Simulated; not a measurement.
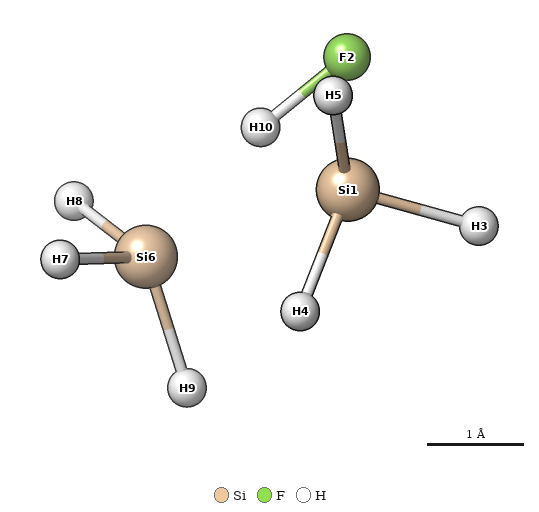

*The starting structure (ball-and-stick view, seen at a tilt; atoms are numbered from 1 in the order of the input).*

Run report: Si2H7F, molecular dynamics (part 1 of 5)

The run: molecular dynamics of Si2H7F. Method and program: RKS PBE0-D4/6-31G*.

It belongs to a series of runs on one base structure; here: dynamics from the highest image of the converged band. Figures and captions count atoms from 1; the log counts them from 0 in places.

### Output
```
Engine: dft, aarch64-unknown-linux-gnu
Functional definition: PBE0
  parameter a = 0.25
  parameter kappa = 0.804
  parameter beta = 0.06672455060314922
  exchange = (1 - a)*pbe_x(kappa = kappa, mu = beta*pi^2/3) + a*exact_x
  correlation = pbe_c(beta = beta)
722 factors; integrals over basis functions are off by at most 7.3e-4 eV
mean field evaluation 1: about -18572.3501 eV, gradient 2.4e1 eV
mean field evaluation 2: about -18571.0919 eV, gradient 3.9e1 eV
mean field evaluation 4: about -18573.3077 eV, gradient 7.0e-1 eV
mean field evaluation 8: about -18573.3288 eV, gradient 1.3e-2 eV
mean field -18573.32877284 eV, -682.5572429474 hartree, gradient 6.6e-5 eV, S^2 0.000000; 0 other end points of the search recorded, 0 dependent functions left out
the calculation of the forces begins
reference -18573.32880072 eV, -682.5572439721 hartree; 22, 22 occupied and 45, 45 virtual orbitals, 722 factors
md step     0: t =     0.00 fs  T =   100.0 K  F+E_penalty+E_count = -18573.47675271 eV  E_kin = 0.103408 eV  conserved = -18573.37334471 eV  (22 SCF iters)
these checks for a lower state are left out or cut short: starts, cluster_reference, orbital_swaps, neighbouring_geometries, increment
722 factors; integrals over basis functions are off by at most 7.3e-4 eV
mean field evaluation 16: about -18573.3279 eV, gradient 5.7e-4 eV
mean field -18573.32787682 eV, -682.5572100194 hartree, gradient 1.6e-5 eV, S^2 0.000000; 0 other end points of the search recorded, 0 dependent functions left out
the calculation of the forces begins
reference -18573.32790469 eV, -682.5572110434 hartree; 22, 22 occupied and 45, 45 virtual orbitals, 722 factors
md step     1: t =     0.50 fs  T =    99.2 K  F+E_penalty+E_count = -18573.47591820 eV  E_kin = 0.102582 eV  conserved = -18573.37333581 eV  (22 SCF iters)
[... from here on the SCF iterations and repeated set-up lines of each step are left out, up to the last step ...]
md step     2: t =     1.00 fs  T =    96.9 K  F+E_penalty+E_count = -18573.47355946 eV  E_kin = 0.100245 eV  conserved = -18573.37331465 eV  (22 SCF iters)
md step     3: t =     1.50 fs  T =    93.5 K  F+E_penalty+E_count = -18573.47000510 eV  E_kin = 0.096720 eV  conserved = -18573.37328499 eV  (22 SCF iters)
md step     4: t =     2.00 fs  T =    89.4 K  F+E_penalty+E_count = -18573.46571990 eV  E_kin = 0.092468 eV  conserved = -18573.37325152 eV  (23 SCF iters)
md step     5: t =     2.50 fs  T =    85.1 K  F+E_penalty+E_count = -18573.46122938 eV  E_kin = 0.088010 eV  conserved = -18573.37321948 eV  (22 SCF iters)
md step     6: t =     3.00 fs  T =    81.1 K  F+E_penalty+E_count = -18573.45703877 eV  E_kin = 0.083845 eV  conserved = -18573.37319349 eV  (23 SCF iters)
md step     7: t =     3.50 fs  T =    77.7 K  F+E_penalty+E_count = -18573.45356028 eV  E_kin = 0.080383 eV  conserved = -18573.37317684 eV  (22 SCF iters)
md step     8: t =     4.00 fs  T =    75.3 K  F+E_penalty+E_count = -18573.45105958 eV  E_kin = 0.077888 eV  conserved = -18573.37317125 eV  (22 SCF iters)
md step     9: t =     4.50 fs  T =    73.9 K  F+E_penalty+E_count = -18573.44962789 eV  E_kin = 0.076451 eV  conserved = -18573.37317662 eV  (23 SCF iters)
md step    10: t =     5.00 fs  T =    73.5 K  F+E_penalty+E_count = -18573.44918352 eV  E_kin = 0.075992 eV  conserved = -18573.37319125 eV  (22 SCF iters)
md step    11: t =     5.50 fs  T =    73.8 K  F+E_penalty+E_count = -18573.44950034 eV  E_kin = 0.076289 eV  conserved = -18573.37321170 eV  (24 SCF iters)
md step    12: t =     6.00 fs  T =    74.5 K  F+E_penalty+E_count = -18573.45025940 eV  E_kin = 0.077026 eV  conserved = -18573.37323383 eV  (23 SCF iters)
md step    13: t =     6.50 fs  T =    75.3 K  F+E_penalty+E_count = -18573.45111409 eV  E_kin = 0.077860 eV  conserved = -18573.37325377 eV  (24 SCF iters)
md step    14: t =     7.00 fs  T =    75.9 K  F+E_penalty+E_count = -18573.45175751 eV  E_kin = 0.078490 eV  conserved = -18573.37326754 eV  (24 SCF iters)
md step    15: t =     7.50 fs  T =    76.1 K  F+E_penalty+E_count = -18573.45198392 eV  E_kin = 0.078712 eV  conserved = -18573.37327204 eV  (24 SCF iters)
md step    16: t =     8.00 fs  T =    75.9 K  F+E_penalty+E_count = -18573.45173378 eV  E_kin = 0.078467 eV  conserved = -18573.37326671 eV  (23 SCF iters)
md step    17: t =     8.50 fs  T =    75.3 K  F+E_penalty+E_count = -18573.45111075 eV  E_kin = 0.077859 eV  conserved = -18573.37325215 eV  (23 SCF iters)
md step    18: t =     9.00 fs  T =    74.6 K  F+E_penalty+E_count = -18573.45037116 eV  E_kin = 0.077140 eV  conserved = -18573.37323086 eV  (23 SCF iters)
md step    19: t =     9.50 fs  T =    74.2 K  F+E_penalty+E_count = -18573.44988391 eV  E_kin = 0.076677 eV  conserved = -18573.37320684 eV  (24 SCF iters)
md step    20: t =    10.00 fs  T =    74.3 K  F+E_penalty+E_count = -18573.45006808 eV  E_kin = 0.076883 eV  conserved = -18573.37318485 eV  (26 SCF iters)
md step    21: t =    10.50 fs  T =    75.6 K  F+E_penalty+E_count = -18573.45132116 eV  E_kin = 0.078152 eV  conserved = -18573.37316882 eV  (24 SCF iters)
md step    22: t =    11.00 fs  T =    78.1 K  F+E_penalty+E_count = -18573.45395694 eV  E_kin = 0.080796 eV  conserved = -18573.37316098 eV  (24 SCF iters)
md step    23: t =    11.50 fs  T =    82.2 K  F+E_penalty+E_count = -18573.45816923 eV  E_kin = 0.085008 eV  conserved = -18573.37316109 eV  (24 SCF iters)
md step    24: t =    12.00 fs  T =    87.9 K  F+E_penalty+E_count = -18573.46403333 eV  E_kin = 0.090867 eV  conserved = -18573.37316621 eV  (24 SCF iters)
md step    25: t =    12.50 fs  T =    95.1 K  F+E_penalty+E_count = -18573.47154448 eV  E_kin = 0.098372 eV  conserved = -18573.37317238 eV  (24 SCF iters)
md step    26: t =    13.00 fs  T =   104.0 K  F+E_penalty+E_count = -18573.48067397 eV  E_kin = 0.107498 eV  conserved = -18573.37317601 eV  (24 SCF iters)
md step    27: t =    13.50 fs  T =   114.3 K  F+E_penalty+E_count = -18573.49141549 eV  E_kin = 0.118239 eV  conserved = -18573.37317638 eV  (24 SCF iters)
md step    28: t =    14.00 fs  T =   126.3 K  F+E_penalty+E_count = -18573.50379054 eV  E_kin = 0.130614 eV  conserved = -18573.37317670 eV  (24 SCF iters)
md step    29: t =    14.50 fs  T =   139.9 K  F+E_penalty+E_count = -18573.51780244 eV  E_kin = 0.144620 eV  conserved = -18573.37318217 eV  (22 SCF iters)
md step    30: t =    15.00 fs  T =   154.9 K  F+E_penalty+E_count = -18573.53336136 eV  E_kin = 0.160164 eV  conserved = -18573.37319690 eV  (22 SCF iters)
md step    31: t =    15.50 fs  T =   171.2 K  F+E_penalty+E_count = -18573.55022846 eV  E_kin = 0.177008 eV  conserved = -18573.37322053 eV  (22 SCF iters)
md step    32: t =    16.00 fs  T =   188.4 K  F+E_penalty+E_count = -18573.56802895 eV  E_kin = 0.194782 eV  conserved = -18573.37324730 eV  (22 SCF iters)
md step    33: t =    16.50 fs  T =   206.1 K  F+E_penalty+E_count = -18573.58634980 eV  E_kin = 0.213083 eV  conserved = -18573.37326722 eV  (22 SCF iters)
md step    34: t =    17.00 fs  T =   224.0 K  F+E_penalty+E_count = -18573.60489402 eV  E_kin = 0.231623 eV  conserved = -18573.37327092 eV  (22 SCF iters)
md step    35: t =    17.50 fs  T =   242.1 K  F+E_penalty+E_count = -18573.62362521 eV  E_kin = 0.250372 eV  conserved = -18573.37325341 eV  (24 SCF iters)
md step    36: t =    18.00 fs  T =   260.7 K  F+E_penalty+E_count = -18573.64284193 eV  E_kin = 0.269625 eV  conserved = -18573.37321689 eV  (24 SCF iters)
md step    37: t =    18.50 fs  T =   280.4 K  F+E_penalty+E_count = -18573.66314664 eV  E_kin = 0.289978 eV  conserved = -18573.37316898 eV  (24 SCF iters)
md step    38: t =    19.00 fs  T =   301.9 K  F+E_penalty+E_count = -18573.68531877 eV  E_kin = 0.312196 eV  conserved = -18573.37312245 eV  (24 SCF iters)
md step    39: t =    19.50 fs  T =   325.9 K  F+E_penalty+E_count = -18573.71011662 eV  E_kin = 0.337026 eV  conserved = -18573.37309098 eV  (24 SCF iters)
md step    40: t =    20.00 fs  T =   352.9 K  F+E_penalty+E_count = -18573.73805608 eV  E_kin = 0.364968 eV  conserved = -18573.37308793 eV  (24 SCF iters)
md step    41: t =    20.50 fs  T =   383.0 K  F+E_penalty+E_count = -18573.76920570 eV  E_kin = 0.396084 eV  conserved = -18573.37312197 eV  (24 SCF iters)
md step    42: t =    21.00 fs  T =   415.7 K  F+E_penalty+E_count = -18573.80305476 eV  E_kin = 0.429861 eV  conserved = -18573.37319367 eV  (25 SCF iters, 3 dispersion substeps)
md step    43: t =    21.50 fs  T =   449.9 K  F+E_penalty+E_count = -18573.83851513 eV  E_kin = 0.465224 eV  conserved = -18573.37329074 eV  (24 SCF iters, 3 dispersion substeps)
md step    44: t =    22.00 fs  T =   484.2 K  F+E_penalty+E_count = -18573.87412545 eV  E_kin = 0.500740 eV  conserved = -18573.37338545 eV  (24 SCF iters, 3 dispersion substeps)
md step    45: t =    22.50 fs  T =   517.4 K  F+E_penalty+E_count = -18573.90848659 eV  E_kin = 0.535048 eV  conserved = -18573.37343890 eV  (24 SCF iters, 3 dispersion substeps)
md step    46: t =    23.00 fs  T =   548.7 K  F+E_penalty+E_count = -18573.94084845 eV  E_kin = 0.567431 eV  conserved = -18573.37341726 eV  (25 SCF iters, 3 dispersion substeps)
md step    47: t =    23.50 fs  T =   578.6 K  F+E_penalty+E_count = -18573.97159524 eV  E_kin = 0.598277 eV  conserved = -18573.37331789 eV  (24 SCF iters, 3 dispersion substeps)
md step    48: t =    24.00 fs  T =   608.3 K  F+E_penalty+E_count = -18574.00225690 eV  E_kin = 0.629072 eV  conserved = -18573.37318529 eV  (24 SCF iters, 3 dispersion substeps)
md step    49: t =    24.50 fs  T =   639.9 K  F+E_penalty+E_count = -18574.03482537 eV  E_kin = 0.661729 eV  conserved = -18573.37309655 eV  (24 SCF iters, 3 dispersion substeps)
md step    50: t =    25.00 fs  T =   674.5 K  F+E_penalty+E_count = -18574.07062007 eV  E_kin = 0.697508 eV  conserved = -18573.37311180 eV  (24 SCF iters, 3 dispersion substeps)
md step    51: t =    25.50 fs  T =   711.9 K  F+E_penalty+E_count = -18574.10942680 eV  E_kin = 0.736199 eV  conserved = -18573.37322808 eV  (24 SCF iters, 3 dispersion substeps)
md step    52: t =    26.00 fs  T =   750.6 K  F+E_penalty+E_count = -18574.14956731 eV  E_kin = 0.776187 eV  conserved = -18573.37337983 eV  (24 SCF iters, 3 dispersion substeps)
md step    53: t =    26.50 fs  T =   788.5 K  F+E_penalty+E_count = -18574.18887473 eV  E_kin = 0.815387 eV  conserved = -18573.37348743 eV  (24 SCF iters, 3 dispersion substeps)
md step    54: t =    27.00 fs  T =   824.3 K  F+E_penalty+E_count = -18574.22587391 eV  E_kin = 0.852365 eV  conserved = -18573.37350869 eV  (26 SCF iters, 3 dispersion substeps)
md step    55: t =    27.50 fs  T =   857.7 K  F+E_penalty+E_count = -18574.26042121 eV  E_kin = 0.886968 eV  conserved = -18573.37345316 eV  (26 SCF iters, 3 dispersion substeps)
md step    56: t =    28.00 fs  T =   889.9 K  F+E_penalty+E_count = -18574.29356084 eV  E_kin = 0.920197 eV  conserved = -18573.37336424 eV  (26 SCF iters, 3 dispersion substeps)
md step    57: t =    28.50 fs  T =   922.1 K  F+E_penalty+E_count = -18574.32684389 eV  E_kin = 0.953551 eV  conserved = -18573.37329259 eV  (25 SCF iters, 3 dispersion substeps)
md step    58: t =    29.00 fs  T =   955.7 K  F+E_penalty+E_count = -18574.36152191 eV  E_kin = 0.988246 eV  conserved = -18573.37327571 eV  (26 SCF iters, 3 dispersion substeps)
md step    59: t =    29.50 fs  T =   990.8 K  F+E_penalty+E_count = -18574.39793880 eV  E_kin = 1.024611 eV  conserved = -18573.37332784 eV  (26 SCF iters, 3 dispersion substeps)
md step    60: t =    30.00 fs  T =  1026.9 K  F+E_penalty+E_count = -18574.43529291 eV  E_kin = 1.061856 eV  conserved = -18573.37343689 eV  (24 SCF iters, 3 dispersion substeps)
md step    61: t =    30.50 fs  T =  1062.1 K  F+E_penalty+E_count = -18574.47183120 eV  E_kin = 1.098267 eV  conserved = -18573.37356443 eV  (26 SCF iters, 3 dispersion substeps)
md step    62: t =    31.00 fs  T =  1094.5 K  F+E_penalty+E_count = -18574.50546287 eV  E_kin = 1.131808 eV  conserved = -18573.37365528 eV  (26 SCF iters, 3 dispersion substeps)
md step    63: t =    31.50 fs  T =  1122.7 K  F+E_penalty+E_count = -18574.53464684 eV  E_kin = 1.160992 eV  conserved = -18573.37365517 eV  (26 SCF iters, 3 dispersion substeps)
md step    64: t =    32.00 fs  T =  1146.6 K  F+E_penalty+E_count = -18574.55922710 eV  E_kin = 1.185681 eV  conserved = -18573.37354602 eV  (25 SCF iters, 3 dispersion substeps)
md step    65: t =    32.50 fs  T =  1167.5 K  F+E_penalty+E_count = -18574.58070302 eV  E_kin = 1.207330 eV  conserved = -18573.37337255 eV  (25 SCF iters, 3 dispersion substeps)
md step    66: t =    33.00 fs  T =  1187.8 K  F+E_penalty+E_count = -18574.60155442 eV  E_kin = 1.228323 eV  conserved = -18573.37323173 eV  (26 SCF iters, 3 dispersion substeps)
md step    67: t =    33.50 fs  T =  1209.4 K  F+E_penalty+E_count = -18574.62381287 eV  E_kin = 1.250601 eV  conserved = -18573.37321192 eV  (26 SCF iters, 3 dispersion substeps)
md step    68: t =    34.00 fs  T =  1232.4 K  F+E_penalty+E_count = -18574.64777618 eV  E_kin = 1.274451 eV  conserved = -18573.37332481 eV  (26 SCF iters, 3 dispersion substeps)
md step    69: t =    34.50 fs  T =  1255.6 K  F+E_penalty+E_count = -18574.67183825 eV  E_kin = 1.298342 eV  conserved = -18573.37349612 eV  (25 SCF iters, 3 dispersion substeps)
md step    70: t =    35.00 fs  T =  1276.4 K  F+E_penalty+E_count = -18574.69357038 eV  E_kin = 1.319947 eV  conserved = -18573.37362374 eV  (26 SCF iters, 3 dispersion substeps)
md step    71: t =    35.50 fs  T =  1293.5 K  F+E_penalty+E_count = -18574.71121665 eV  E_kin = 1.337569 eV  conserved = -18573.37364769 eV  (26 SCF iters, 3 dispersion substeps)
md step    72: t =    36.00 fs  T =  1306.5 K  F+E_penalty+E_count = -18574.72459043 eV  E_kin = 1.351015 eV  conserved = -18573.37357534 eV  (26 SCF iters, 3 dispersion substeps)
md step    73: t =    36.50 fs  T =  1316.6 K  F+E_penalty+E_count = -18574.73497668 eV  E_kin = 1.361520 eV  conserved = -18573.37345626 eV  (26 SCF iters, 3 dispersion substeps)
md step    74: t =    37.00 fs  T =  1325.8 K  F+E_penalty+E_count = -18574.74434008 eV  E_kin = 1.370987 eV  conserved = -18573.37335300 eV  (26 SCF iters, 3 dispersion substeps)
md step    75: t =    37.50 fs  T =  1335.5 K  F+E_penalty+E_count = -18574.75434792 eV  E_kin = 1.381037 eV  conserved = -18573.37331104 eV  (25 SCF iters, 3 dispersion substeps)
md step    76: t =    38.00 fs  T =  1346.4 K  F+E_penalty+E_count = -18574.76563948 eV  E_kin = 1.392291 eV  conserved = -18573.37334817 eV  (25 SCF iters, 3 dispersion substeps)
md step    77: t =    38.50 fs  T =  1357.8 K  F+E_penalty+E_count = -18574.77754860 eV  E_kin = 1.404099 eV  conserved = -18573.37344915 eV  (25 SCF iters, 3 dispersion substeps)
md step    78: t =    39.00 fs  T =  1368.2 K  F+E_penalty+E_count = -18574.78835599 eV  E_kin = 1.414788 eV  conserved = -18573.37356841 eV  (24 SCF iters, 3 dispersion substeps)
md step    79: t =    39.50 fs  T =  1375.5 K  F+E_penalty+E_count = -18574.79602876 eV  E_kin = 1.422388 eV  conserved = -18573.37364099 eV  (23 SCF iters, 3 dispersion substeps)
md step    80: t =    40.00 fs  T =  1378.7 K  F+E_penalty+E_count = -18574.79924817 eV  E_kin = 1.425638 eV  conserved = -18573.37361023 eV  (24 SCF iters, 3 dispersion substeps)
md step    81: t =    40.50 fs  T =  1377.9 K  F+E_penalty+E_count = -18574.79828449 eV  E_kin = 1.424817 eV  conserved = -18573.37346706 eV  (24 SCF iters, 3 dispersion substeps)
md step    82: t =    41.00 fs  T =  1375.0 K  F+E_penalty+E_count = -18574.79512307 eV  E_kin = 1.421847 eV  conserved = -18573.37327607 eV  (24 SCF iters, 3 dispersion substeps)
md step    83: t =    41.50 fs  T =  1372.6 K  F+E_penalty+E_count = -18574.79248765 eV  E_kin = 1.419339 eV  conserved = -18573.37314849 eV  (25 SCF iters, 3 dispersion substeps)
md step    84: t =    42.00 fs  T =  1372.2 K  F+E_penalty+E_count = -18574.79218255 eV  E_kin = 1.419014 eV  conserved = -18573.37316842 eV  (25 SCF iters, 3 dispersion substeps)
md step    85: t =    42.50 fs  T =  1373.8 K  F+E_penalty+E_count = -18574.79388696 eV  E_kin = 1.420568 eV  conserved = -18573.37331928 eV  (25 SCF iters, 3 dispersion substeps)
md step    86: t =    43.00 fs  T =  1375.0 K  F+E_penalty+E_count = -18574.79538843 eV  E_kin = 1.421889 eV  conserved = -18573.37349958 eV  (25 SCF iters, 3 dispersion substeps)
md step    87: t =    43.50 fs  T =  1373.7 K  F+E_penalty+E_count = -18574.79406679 eV  E_kin = 1.420465 eV  conserved = -18573.37360193 eV  (25 SCF iters, 3 dispersion substeps)
md step    88: t =    44.00 fs  T =  1368.3 K  F+E_penalty+E_count = -18574.78849205 eV  E_kin = 1.414911 eV  conserved = -18573.37358110 eV  (25 SCF iters, 3 dispersion substeps)
md step    89: t =    44.50 fs  T =  1359.3 K  F+E_penalty+E_count = -18574.77911617 eV  E_kin = 1.405652 eV  conserved = -18573.37346417 eV  (25 SCF iters, 3 dispersion substeps)
md step    90: t =    45.00 fs  T =  1348.6 K  F+E_penalty+E_count = -18574.76787232 eV  E_kin = 1.394556 eV  conserved = -18573.37331600 eV  (24 SCF iters, 3 dispersion substeps)
md step    91: t =    45.50 fs  T =  1338.3 K  F+E_penalty+E_count = -18574.75715992 eV  E_kin = 1.383956 eV  conserved = -18573.37320429 eV  (25 SCF iters, 3 dispersion substeps)
md step    92: t =    46.00 fs  T =  1330.3 K  F+E_penalty+E_count = -18574.74879213 eV  E_kin = 1.375622 eV  conserved = -18573.37317046 eV  (25 SCF iters, 3 dispersion substeps)
md step    93: t =    46.50 fs  T =  1324.9 K  F+E_penalty+E_count = -18574.74331686 eV  E_kin = 1.370094 eV  conserved = -18573.37322329 eV  (25 SCF iters, 3 dispersion substeps)
md step    94: t =    47.00 fs  T =  1321.5 K  F+E_penalty+E_count = -18574.73987383 eV  E_kin = 1.366537 eV  conserved = -18573.37333636 eV  (25 SCF iters, 3 dispersion substeps)
md step    95: t =    47.50 fs  T =  1318.2 K  F+E_penalty+E_count = -18574.73662720 eV  E_kin = 1.363174 eV  conserved = -18573.37345305 eV  (25 SCF iters, 3 dispersion substeps)
md step    96: t =    48.00 fs  T =  1313.4 K  F+E_penalty+E_count = -18574.73167648 eV  E_kin = 1.358173 eV  conserved = -18573.37350377 eV  (25 SCF iters, 3 dispersion substeps)
md step    97: t =    48.50 fs  T =  1306.2 K  F+E_penalty+E_count = -18574.72414297 eV  E_kin = 1.350701 eV  conserved = -18573.37344194 eV  (25 SCF iters, 3 dispersion substeps)
md step    98: t =    49.00 fs  T =  1297.4 K  F+E_penalty+E_count = -18574.71487080 eV  E_kin = 1.341586 eV  conserved = -18573.37328469 eV  (22 SCF iters, 3 dispersion substeps)
md step    99: t =    49.50 fs  T =  1289.1 K  F+E_penalty+E_count = -18574.70614389 eV  E_kin = 1.333021 eV  conserved = -18573.37312299 eV  (25 SCF iters, 3 dispersion substeps)
md step   100: t =    50.00 fs  T =  1283.5 K  F+E_penalty+E_count = -18574.70031491 eV  E_kin = 1.327246 eV  conserved = -18573.37306919 eV  (25 SCF iters, 3 dispersion substeps)
md step   101: t =    50.50 fs  T =  1281.3 K  F+E_penalty+E_count = -18574.69815003 eV  E_kin = 1.324981 eV  conserved = -18573.37316882 eV  (25 SCF iters, 3 dispersion substeps)
md step   102: t =    51.00 fs  T =  1281.1 K  F+E_penalty+E_count = -18574.69816685 eV  E_kin = 1.324807 eV  conserved = -18573.37335966 eV  (25 SCF iters, 3 dispersion substeps)
md step   103: t =    51.50 fs  T =  1280.4 K  F+E_penalty+E_count = -18574.69754757 eV  E_kin = 1.324025 eV  conserved = -18573.37352223 eV  (25 SCF iters, 3 dispersion substeps)
md step   104: t =    52.00 fs  T =  1276.8 K  F+E_penalty+E_count = -18574.69390724 eV  E_kin = 1.320339 eV  conserved = -18573.37356866 eV  (25 SCF iters, 3 dispersion substeps)
md step   105: t =    52.50 fs  T =  1269.9 K  F+E_penalty+E_count = -18574.68662432 eV  E_kin = 1.313135 eV  conserved = -18573.37348938 eV  (25 SCF iters, 3 dispersion substeps)
md step   106: t =    53.00 fs  T =  1260.7 K  F+E_penalty+E_count = -18574.67701121 eV  E_kin = 1.303673 eV  conserved = -18573.37333784 eV  (25 SCF iters, 3 dispersion substeps)
md step   107: t =    53.50 fs  T =  1251.7 K  F+E_penalty+E_count = -18574.66750534 eV  E_kin = 1.294317 eV  conserved = -18573.37318850 eV  (25 SCF iters, 3 dispersion substeps)
md step   108: t =    54.00 fs  T =  1245.0 K  F+E_penalty+E_count = -18574.66050249 eV  E_kin = 1.287400 eV  conserved = -18573.37310216 eV  (21 SCF iters, 3 dispersion substeps)
md step   109: t =    54.50 fs  T =  1241.9 K  F+E_penalty+E_count = -18574.65738374 eV  E_kin = 1.284275 eV  conserved = -18573.37310840 eV  (21 SCF iters, 3 dispersion substeps)
md step   110: t =    55.00 fs  T =  1242.5 K  F+E_penalty+E_count = -18574.65803748 eV  E_kin = 1.284838 eV  conserved = -18573.37319969 eV  (22 SCF iters, 3 dispersion substeps)
md step   111: t =    55.50 fs  T =  1245.2 K  F+E_penalty+E_count = -18574.66098305 eV  E_kin = 1.287650 eV  conserved = -18573.37333307 eV  (25 SCF iters, 3 dispersion substeps)
md step   112: t =    56.00 fs  T =  1248.1 K  F+E_penalty+E_count = -18574.66406874 eV  E_kin = 1.290629 eV  conserved = -18573.37343998 eV  (23 SCF iters, 3 dispersion substeps)
```

Timing: the PBE0-D4/6-31G* dynamics run behind this (10 atoms in its input) took 8.9 min of wall time on one thread of Arm Neoverse V1, with a peak memory of 0.13 GiB. Command: `dft run input.yaml --threads 1 --pin off --max-ram 2048MiB --backend cpu --events-out ev --progress --plain --runs-dir out`. The host was shared, and the program was a development build.
